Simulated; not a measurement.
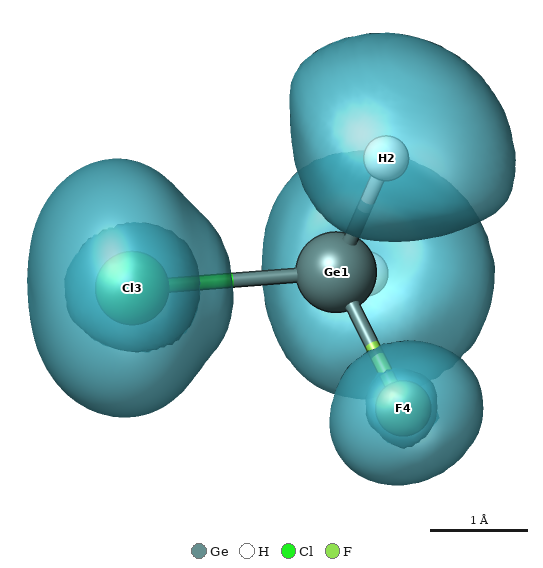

Figure. ClFGeH2. Isosurface of the electron localisation function at 0.75 (cyan), seen at a tilt. Core shells and regions of very low density are left out.

The calculation used RHF/def2-SVP.

```xyz
5

Ge    0.0073   -0.0530    0.0304
H     0.0319    0.0445    1.5438
Cl    2.0192    0.0025   -0.7146
F    -0.7727    1.3594   -0.5588
H    -0.7135   -1.2472   -0.5657
```

> Where are the electrons localised?

At this value the surface marks out two regions around hydrogen nuclei, one region on Cl in which the atom's valence shell and bonds are merged and one region wrapped around F (its valence shell).

Values along some short contacts:
Ge–F (1.72 Å): the ELF peaks at about 0.80 in the valence shell of F, 0.5 Å from its nucleus, and is about 0.20 at the midpoint. Ge–Cl (2.15 Å): the ELF peaks at about 0.85 in the valence shell of Cl, 0.9 Å from its nucleus, and is about 0.70 at the midpoint.

Timing: the run behind this (5 atoms in its input) took 7.3 s of wall time on one thread of Arm Neoverse V2, with a peak memory of 0.13 GiB. The host was shared, and the program was a development build.
